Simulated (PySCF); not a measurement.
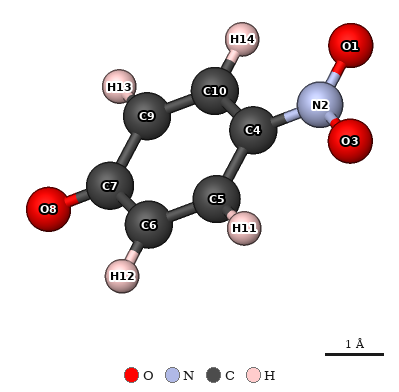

This is the input geometry for a relaxation of C6H4NO3 (charge −1). A ball-and-stick model, seen from a free direction.

The start comes from GFN2-xTB. Its atoms were then displaced at random by about 0.01 Å.

All numbers below come from PBE0-D3(BJ)/def2-SVP geometry optimisation, gas phase (PySCF 2.14.0, density-fitted response routines).

```xyz
14

O     2.7817    1.3049   -0.4133
N     2.2566    0.1965   -0.2873
O     2.9472   -0.8234   -0.3115
C     0.9329    0.0818   -0.1181
C     0.3012   -1.1969    0.0267
C    -1.0406   -1.3080    0.2026
C    -1.9119   -0.1726    0.2394
O    -3.1372   -0.2738    0.3884
C    -1.2692    1.1137    0.0999
C     0.0712    1.2206   -0.0774
H     0.9418   -2.0603    0.0227
H    -1.4846   -2.2877    0.3272
H    -1.9259    1.9983    0.0914
H     0.5298    2.1919   -0.1985
```

Question: What does the optimiser find from here?

Answer: After 8 geometry steps the energy has fallen by 16.8 kJ/mol. The largest move after the best rigid fit is that of O8, 0.040 Å. Largest moves by element: O 0.040 Å, N 0.038 Å, C 0.037 Å, H 0.035 Å. Near-neighbour distances that change, for instance: N2–C4 1.339 → 1.413 Å, C6–C7 1.432 → 1.459 Å, C4–C10 1.429 → 1.413 Å, C7–C9 1.445 → 1.458 Å. Bond angles that change, for instance: C5–C4–C10 116.3° → 119.3°, C4–C10–C9 122.5° → 120.5°.

Step by step:

```json
{"step": "0", "E − E(0), kJ/mol": "0.00"}
{"step": "1", "E − E(0), kJ/mol": "-16.10"}
{"step": "2", "E − E(0), kJ/mol": "-15.21"}
{"step": "3", "E − E(0), kJ/mol": "-16.18"}
{"step": "4", "E − E(0), kJ/mol": "-16.57"}
{"step": "5", "E − E(0), kJ/mol": "-16.72"}
{"step": "6", "E − E(0), kJ/mol": "-16.72"}
{"step": "7", "E − E(0), kJ/mol": "-16.76"}
{"step": "8", "E − E(0), kJ/mol": "-16.76"}
```

Final geometry:

```xyz
14

O     2.7864    1.3226   -0.4034
N     2.2943    0.1994   -0.2898
O     2.9819   -0.8216   -0.3263
C     0.8976    0.0781   -0.1131
C     0.3068   -1.1961    0.0388
C    -1.0479   -1.3186    0.2103
C    -1.9485   -0.1719    0.2432
O    -3.1761   -0.2793    0.3944
C    -1.2774    1.1131    0.0823
C     0.0783    1.2287   -0.0862
H     0.9651   -2.0668    0.0155
H    -1.5120   -2.3022    0.3303
H    -1.9184    1.9996    0.1016
H     0.5628    2.1998   -0.2053
```

Limits of the set-up: the basis has no diffuse functions, which an anion needs.

Run time: the PBE0-D3(BJ)/def2-SVP geometry optimisation behind this (14 atoms in its input) needed 1.8 min on one thread of Arm Neoverse V1, with a peak memory of 0.64 GiB. The host was shared with other jobs.
